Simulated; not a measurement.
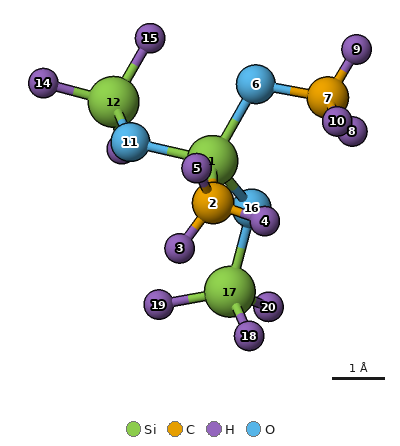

The structure as given in the input (ball-and-stick view, seen at a tilt; atoms are numbered from 1 in the order of the input). Bond lengths as drawn: C–H 1.08 to 1.12 Å, C–O 1.45 Å, C–Si 1.88 Å, H–Si 1.42 to 1.45 Å and O–Si 1.69 to 1.72 Å.

Run report: C2H12O3Si3, molecular dynamics (part 1 of 3)

The run: molecular dynamics of C2H12O3Si3. Method and program: RKS B3LYP-D4/STO-3G.

It belongs to a series of runs on one base structure; here: dynamics from the last frame of an earlier run. Figures and captions count atoms from 1; the log counts them from 0 in places.

## Input
```yaml
crystal:
  periodic: [false, false, false]
  atoms:
    - { symbol: Si, position_ang: [-0.200865, -0.164745, 0.225163] }
    - { symbol: C, position_ang: [0.471417, -0.185731, 1.981816] }
    - { symbol: H, position_ang: [-0.305319, -0.316159, 2.752582] }
    - { symbol: H, position_ang: [1.148789, -1.031011, 2.093303] }
    - { symbol: H, position_ang: [0.989078, 0.729598, 2.220279] }
    - { symbol: O, position_ang: [1.039965, 0.284046, -0.875452] }
    - { symbol: C, position_ang: [2.05992, -0.749551, -0.889767] }
    - { symbol: H, position_ang: [1.65772, -1.758335, -1.180524] }
    - { symbol: H, position_ang: [2.841975, -0.496035, -1.609101] }
    - { symbol: H, position_ang: [2.579926, -0.868847, 0.082342] }
    - { symbol: O, position_ang: [-1.386159, 1.030843, 0.130917] }
    - { symbol: Si, position_ang: [-2.170874, 1.303001, -1.372917] }
    - { symbol: H, position_ang: [-3.097909, 0.228282, -1.665113] }
    - { symbol: H, position_ang: [-2.919395, 2.490696, -1.179719] }
    - { symbol: H, position_ang: [-1.297347, 1.581424, -2.492674] }
    - { symbol: O, position_ang: [-0.77459, -1.68526, -0.303931] }
    - { symbol: Si, position_ang: [-1.911359, -2.57364, 0.598927] }
    - { symbol: H, position_ang: [-1.37168, -3.062085, 1.827864] }
    - { symbol: H, position_ang: [-3.099698, -1.87827, 0.958608] }
    - { symbol: H, position_ang: [-2.224923, -3.659925, -0.310064] }
basis:
  gaussian: { orbitals: STO-3G }
hamiltonian:
  xc: b3lyp
  dispersion: d4
md:
  timestep: 1.0
  n_steps: 150
  ensemble: nve
  temperature: 1500.0
  initial_velocities: maxwell_boltzmann
  seed: 196210
  masses: [{ species: H, mass: 2.014 }]
```

Command:
```bash
dft run input.yaml --threads 1 --pin off --max-ram 2048MiB --backend cpu --events-out ev --progress --plain --runs-dir out
```

## Output
```
Engine: dft, aarch64-unknown-linux-gnu
Functional definition: B3LYP
  parameter a0 = 0.2
  parameter ax = 0.72
  parameter ac = 0.81
  exchange = (1 - a0 - ax)*slater_x + ax*b88_x + a0*exact_x
  correlation = (1 - ac)*vwn_rpa_c + ac*lyp_c
909 factors; integrals over basis functions are off by at most 1.1e-5 eV
mean field evaluation 1: about -31656.0989 eV, gradient 4.3e1 eV
mean field evaluation 2: about -31654.4185 eV, gradient 5.1e1 eV
mean field evaluation 4: about -31662.0909 eV, gradient 1.5e0 eV
mean field evaluation 8: about -31662.0312 eV, gradient 4.4e-2 eV
mean field -31662.03122737 eV, -1163.5581863103 hartree, gradient 1.3e-5 eV, S^2 0.000000; 0 other end points of the search recorded, 0 dependent functions left out
the calculation of the forces begins
reference -31662.03149934 eV, -1163.5581963051 hartree; 45, 45 occupied and 19, 19 virtual orbitals, 909 factors
md step     0: t =     0.00 fs  T =  1500.0 K  F+E_penalty+E_count = -31662.94049964 eV  E_kin = 3.490020 eV  conserved = -31659.45047967 eV  (24 SCF iters)
these checks for a lower state are left out or cut short: starts, cluster_reference, orbital_swaps, neighbouring_geometries, increment
909 factors; integrals over basis functions are off by at most 1.1e-5 eV
mean field evaluation 16: about -31661.7721 eV, gradient 2.9e0 eV
mean field -31661.74588765 eV, -1163.5477002691 hartree, gradient 2.1e-5 eV, S^2 0.000000; 0 other end points of the search recorded, 0 dependent functions left out
the calculation of the forces begins
reference -31661.74615976 eV, -1163.5477102687 hartree; 45, 45 occupied and 19, 19 virtual orbitals, 909 factors
md step     1: t =     1.00 fs  T =  1380.4 K  F+E_penalty+E_count = -31662.65624723 eV  E_kin = 3.211814 eV  conserved = -31659.44443345 eV  (27 SCF iters, 3 dispersion substeps)
[... from here on the SCF iterations and repeated set-up lines of each step are left out, up to the last step ...]
md step     2: t =     2.00 fs  T =  1126.5 K  F+E_penalty+E_count = -31662.03697805 eV  E_kin = 2.620979 eV  conserved = -31659.41599931 eV  (27 SCF iters, 3 dispersion substeps)
md step     3: t =     3.00 fs  T =   913.2 K  F+E_penalty+E_count = -31661.51715640 eV  E_kin = 2.124642 eV  conserved = -31659.39251447 eV  (27 SCF iters, 3 dispersion substeps)
md step     4: t =     4.00 fs  T =   871.1 K  F+E_penalty+E_count = -31661.43222821 eV  E_kin = 2.026850 eV  conserved = -31659.40537821 eV  (27 SCF iters, 3 dispersion substeps)
md step     5: t =     5.00 fs  T =   936.9 K  F+E_penalty+E_count = -31661.60999559 eV  E_kin = 2.179868 eV  conserved = -31659.43012744 eV  (27 SCF iters, 3 dispersion substeps)
md step     6: t =     6.00 fs  T =   963.8 K  F+E_penalty+E_count = -31661.67897133 eV  E_kin = 2.242501 eV  conserved = -31659.43647052 eV  (27 SCF iters, 3 dispersion substeps)
md step     7: t =     7.00 fs  T =   893.1 K  F+E_penalty+E_count = -31661.50571968 eV  E_kin = 2.077948 eV  conserved = -31659.42777214 eV  (27 SCF iters, 3 dispersion substeps)
md step     8: t =     8.00 fs  T =   763.3 K  F+E_penalty+E_count = -31661.19251493 eV  E_kin = 1.776000 eV  conserved = -31659.41651459 eV  (27 SCF iters, 3 dispersion substeps)
md step     9: t =     9.00 fs  T =   641.8 K  F+E_penalty+E_count = -31660.90210581 eV  E_kin = 1.493163 eV  conserved = -31659.40894289 eV  (27 SCF iters, 3 dispersion substeps)
md step    10: t =    10.00 fs  T =   578.9 K  F+E_penalty+E_count = -31660.75274854 eV  E_kin = 1.346831 eV  conserved = -31659.40591790 eV  (27 SCF iters, 3 dispersion substeps)
md step    11: t =    11.00 fs  T =   596.8 K  F+E_penalty+E_count = -31660.79499519 eV  E_kin = 1.388471 eV  conserved = -31659.40652380 eV  (27 SCF iters, 3 dispersion substeps)
md step    12: t =    12.00 fs  T =   692.1 K  F+E_penalty+E_count = -31661.02073112 eV  E_kin = 1.610231 eV  conserved = -31659.41050040 eV  (27 SCF iters, 3 dispersion substeps)
md step    13: t =    13.00 fs  T =   837.2 K  F+E_penalty+E_count = -31661.36646636 eV  E_kin = 1.947881 eV  conserved = -31659.41858515 eV  (26 SCF iters, 3 dispersion substeps)
md step    14: t =    14.00 fs  T =   978.5 K  F+E_penalty+E_count = -31661.70674470 eV  E_kin = 2.276693 eV  conserved = -31659.43005195 eV  (26 SCF iters, 3 dispersion substeps)
md step    15: t =    15.00 fs  T =  1047.1 K  F+E_penalty+E_count = -31661.87517265 eV  E_kin = 2.436296 eV  conserved = -31659.43887643 eV  (27 SCF iters, 3 dispersion substeps)
md step    16: t =    16.00 fs  T =  1001.0 K  F+E_penalty+E_count = -31661.76319117 eV  E_kin = 2.329030 eV  conserved = -31659.43416100 eV  (27 SCF iters, 3 dispersion substeps)
md step    17: t =    17.00 fs  T =   883.9 K  F+E_penalty+E_count = -31661.47114055 eV  E_kin = 2.056557 eV  conserved = -31659.41458360 eV  (25 SCF iters, 3 dispersion substeps)
md step    18: t =    18.00 fs  T =   811.5 K  F+E_penalty+E_count = -31661.29276378 eV  E_kin = 1.888025 eV  conserved = -31659.40473844 eV  (27 SCF iters, 3 dispersion substeps)
md step    19: t =    19.00 fs  T =   839.0 K  F+E_penalty+E_count = -31661.36958373 eV  E_kin = 1.952015 eV  conserved = -31659.41756891 eV  (27 SCF iters, 3 dispersion substeps)
md step    20: t =    20.00 fs  T =   901.2 K  F+E_penalty+E_count = -31661.52519020 eV  E_kin = 2.096818 eV  conserved = -31659.42837248 eV  (27 SCF iters, 3 dispersion substeps)
md step    21: t =    21.00 fs  T =   926.3 K  F+E_penalty+E_count = -31661.58143807 eV  E_kin = 2.155268 eV  conserved = -31659.42616963 eV  (27 SCF iters, 3 dispersion substeps)
md step    22: t =    22.00 fs  T =   911.7 K  F+E_penalty+E_count = -31661.54087194 eV  E_kin = 2.121350 eV  conserved = -31659.41952174 eV  (27 SCF iters, 3 dispersion substeps)
md step    23: t =    23.00 fs  T =   891.8 K  F+E_penalty+E_count = -31661.48936464 eV  E_kin = 2.074840 eV  conserved = -31659.41452507 eV  (27 SCF iters, 3 dispersion substeps)
md step    24: t =    24.00 fs  T =   896.9 K  F+E_penalty+E_count = -31661.49918424 eV  E_kin = 2.086755 eV  conserved = -31659.41242923 eV  (27 SCF iters, 3 dispersion substeps)
md step    25: t =    25.00 fs  T =   939.7 K  F+E_penalty+E_count = -31661.59986756 eV  E_kin = 2.186466 eV  conserved = -31659.41340167 eV  (27 SCF iters, 3 dispersion substeps)
md step    26: t =    26.00 fs  T =  1012.4 K  F+E_penalty+E_count = -31661.77296460 eV  E_kin = 2.355521 eV  conserved = -31659.41744334 eV  (26 SCF iters, 3 dispersion substeps)
md step    27: t =    27.00 fs  T =  1087.5 K  F+E_penalty+E_count = -31661.95382792 eV  E_kin = 2.530194 eV  conserved = -31659.42363372 eV  (27 SCF iters, 3 dispersion substeps)
md step    28: t =    28.00 fs  T =  1125.6 K  F+E_penalty+E_count = -31662.04824739 eV  E_kin = 2.618944 eV  conserved = -31659.42930323 eV  (28 SCF iters, 3 dispersion substeps)
md step    29: t =    29.00 fs  T =  1093.6 K  F+E_penalty+E_count = -31661.97500879 eV  E_kin = 2.544406 eV  conserved = -31659.43060266 eV  (27 SCF iters, 3 dispersion substeps)
md step    30: t =    30.00 fs  T =   988.5 K  F+E_penalty+E_count = -31661.72457738 eV  E_kin = 2.299976 eV  conserved = -31659.42460185 eV  (27 SCF iters, 3 dispersion substeps)
md step    31: t =    31.00 fs  T =   853.8 K  F+E_penalty+E_count = -31661.39932285 eV  E_kin = 1.986563 eV  conserved = -31659.41276027 eV  (27 SCF iters, 3 dispersion substeps)
md step    32: t =    32.00 fs  T =   762.5 K  F+E_penalty+E_count = -31661.17965530 eV  E_kin = 1.773978 eV  conserved = -31659.40567702 eV  (27 SCF iters, 3 dispersion substeps)
md step    33: t =    33.00 fs  T =   753.1 K  F+E_penalty+E_count = -31661.16543951 eV  E_kin = 1.752120 eV  conserved = -31659.41332000 eV  (28 SCF iters, 3 dispersion substeps)
md step    34: t =    34.00 fs  T =   783.2 K  F+E_penalty+E_count = -31661.24763191 eV  E_kin = 1.822289 eV  conserved = -31659.42534278 eV  (28 SCF iters, 3 dispersion substeps)
md step    35: t =    35.00 fs  T =   782.2 K  F+E_penalty+E_count = -31661.24743839 eV  E_kin = 1.819851 eV  conserved = -31659.42758737 eV  (28 SCF iters, 3 dispersion substeps)
md step    36: t =    36.00 fs  T =   729.9 K  F+E_penalty+E_count = -31661.11878273 eV  E_kin = 1.698259 eV  conserved = -31659.42052408 eV  (25 SCF iters, 3 dispersion substeps)
md step    37: t =    37.00 fs  T =   663.9 K  F+E_penalty+E_count = -31660.95662886 eV  E_kin = 1.544589 eV  conserved = -31659.41203966 eV  (28 SCF iters, 3 dispersion substeps)
md step    38: t =    38.00 fs  T =   634.3 K  F+E_penalty+E_count = -31660.88433369 eV  E_kin = 1.475884 eV  conserved = -31659.40844981 eV  (28 SCF iters, 3 dispersion substeps)
md step    39: t =    39.00 fs  T =   664.2 K  F+E_penalty+E_count = -31660.95632828 eV  E_kin = 1.545401 eV  conserved = -31659.41092682 eV  (28 SCF iters, 3 dispersion substeps)
md step    40: t =    40.00 fs  T =   739.3 K  F+E_penalty+E_count = -31661.13647378 eV  E_kin = 1.720120 eV  conserved = -31659.41635383 eV  (28 SCF iters, 3 dispersion substeps)
md step    41: t =    41.00 fs  T =   825.5 K  F+E_penalty+E_count = -31661.34166488 eV  E_kin = 1.920603 eV  conserved = -31659.42106197 eV  (28 SCF iters, 3 dispersion substeps)
md step    42: t =    42.00 fs  T =   891.1 K  F+E_penalty+E_count = -31661.49689914 eV  E_kin = 2.073286 eV  conserved = -31659.42361278 eV  (28 SCF iters, 3 dispersion substeps)
md step    43: t =    43.00 fs  T =   916.8 K  F+E_penalty+E_count = -31661.55833539 eV  E_kin = 2.133080 eV  conserved = -31659.42525576 eV  (27 SCF iters, 3 dispersion substeps)
md step    44: t =    44.00 fs  T =   890.3 K  F+E_penalty+E_count = -31661.49845712 eV  E_kin = 2.071371 eV  conserved = -31659.42708586 eV  (27 SCF iters, 3 dispersion substeps)
md step    45: t =    45.00 fs  T =   803.9 K  F+E_penalty+E_count = -31661.29609610 eV  E_kin = 1.870369 eV  conserved = -31659.42572678 eV  (27 SCF iters, 3 dispersion substeps)
md step    46: t =    46.00 fs  T =   673.6 K  F+E_penalty+E_count = -31660.98432845 eV  E_kin = 1.567157 eV  conserved = -31659.41717111 eV  (27 SCF iters, 3 dispersion substeps)
md step    47: t =    47.00 fs  T =   554.9 K  F+E_penalty+E_count = -31660.69755168 eV  E_kin = 1.291001 eV  conserved = -31659.40655082 eV  (27 SCF iters, 3 dispersion substeps)
md step    48: t =    48.00 fs  T =   511.5 K  F+E_penalty+E_count = -31660.59399175 eV  E_kin = 1.190183 eV  conserved = -31659.40380844 eV  (27 SCF iters, 3 dispersion substeps)
md step    49: t =    49.00 fs  T =   561.7 K  F+E_penalty+E_count = -31660.71678832 eV  E_kin = 1.306869 eV  conserved = -31659.40991961 eV  (27 SCF iters, 3 dispersion substeps)
md step    50: t =    50.00 fs  T =   668.9 K  F+E_penalty+E_count = -31660.97491739 eV  E_kin = 1.556313 eV  conserved = -31659.41860425 eV  (27 SCF iters, 3 dispersion substeps)
md step    51: t =    51.00 fs  T =   777.0 K  F+E_penalty+E_count = -31661.23263855 eV  E_kin = 1.807793 eV  conserved = -31659.42484526 eV  (27 SCF iters, 3 dispersion substeps)
md step    52: t =    52.00 fs  T =   844.1 K  F+E_penalty+E_count = -31661.39048001 eV  E_kin = 1.964055 eV  conserved = -31659.42642504 eV  (27 SCF iters, 3 dispersion substeps)
md step    53: t =    53.00 fs  T =   859.5 K  F+E_penalty+E_count = -31661.42299176 eV  E_kin = 1.999802 eV  conserved = -31659.42318953 eV  (27 SCF iters, 3 dispersion substeps)
md step    54: t =    54.00 fs  T =   843.6 K  F+E_penalty+E_count = -31661.38005456 eV  E_kin = 1.962739 eV  conserved = -31659.41731568 eV  (27 SCF iters, 3 dispersion substeps)
md step    55: t =    55.00 fs  T =   832.9 K  F+E_penalty+E_count = -31661.35093927 eV  E_kin = 1.937926 eV  conserved = -31659.41301317 eV  (25 SCF iters, 3 dispersion substeps)
md step    56: t =    56.00 fs  T =   853.5 K  F+E_penalty+E_count = -31661.39968363 eV  E_kin = 1.985847 eV  conserved = -31659.41383709 eV  (28 SCF iters, 3 dispersion substeps)
md step    57: t =    57.00 fs  T =   899.5 K  F+E_penalty+E_count = -31661.51236083 eV  E_kin = 2.092963 eV  conserved = -31659.41939752 eV  (28 SCF iters, 3 dispersion substeps)
md step    58: t =    58.00 fs  T =   935.7 K  F+E_penalty+E_count = -31661.60261804 eV  E_kin = 2.177157 eV  conserved = -31659.42546064 eV  (28 SCF iters, 3 dispersion substeps)
md step    59: t =    59.00 fs  T =   922.8 K  F+E_penalty+E_count = -31661.57445923 eV  E_kin = 2.146980 eV  conserved = -31659.42747895 eV  (28 SCF iters, 3 dispersion substeps)
md step    60: t =    60.00 fs  T =   845.8 K  F+E_penalty+E_count = -31661.39182297 eV  E_kin = 1.967922 eV  conserved = -31659.42390060 eV  (28 SCF iters, 3 dispersion substeps)
md step    61: t =    61.00 fs  T =   725.6 K  F+E_penalty+E_count = -31661.10498061 eV  E_kin = 1.688284 eV  conserved = -31659.41669651 eV  (28 SCF iters, 3 dispersion substeps)
md step    62: t =    62.00 fs  T =   607.3 K  F+E_penalty+E_count = -31660.82263062 eV  E_kin = 1.412954 eV  conserved = -31659.40967625 eV  (28 SCF iters, 3 dispersion substeps)
md step    63: t =    63.00 fs  T =   535.9 K  F+E_penalty+E_count = -31660.65316145 eV  E_kin = 1.246916 eV  conserved = -31659.40624513 eV  (28 SCF iters, 3 dispersion substeps)
md step    64: t =    64.00 fs  T =   534.2 K  F+E_penalty+E_count = -31660.65068731 eV  E_kin = 1.243027 eV  conserved = -31659.40766039 eV  (28 SCF iters, 3 dispersion substeps)
md step    65: t =    65.00 fs  T =   593.9 K  F+E_penalty+E_count = -31660.79441102 eV  E_kin = 1.381853 eV  conserved = -31659.41255808 eV  (28 SCF iters, 5 dispersion substeps)
md step    66: t =    66.00 fs  T =   683.7 K  F+E_penalty+E_count = -31661.00905310 eV  E_kin = 1.590861 eV  conserved = -31659.41819203 eV  (26 SCF iters, 5 dispersion substeps)
md step    67: t =    67.00 fs  T =   767.0 K  F+E_penalty+E_count = -31661.20708249 eV  E_kin = 1.784634 eV  conserved = -31659.42244817 eV  (26 SCF iters, 5 dispersion substeps)
md step    68: t =    68.00 fs  T =   815.9 K  F+E_penalty+E_count = -31661.32288178 eV  E_kin = 1.898430 eV  conserved = -31659.42445185 eV  (26 SCF iters, 5 dispersion substeps)
```

The B3LYP-D4/STO-3G dynamics run behind this (20 atoms in its input) needed 17 min on one thread of Arm Neoverse V2, with a peak memory of 0.19 GiB. The host was shared with other jobs. The program was a development build.
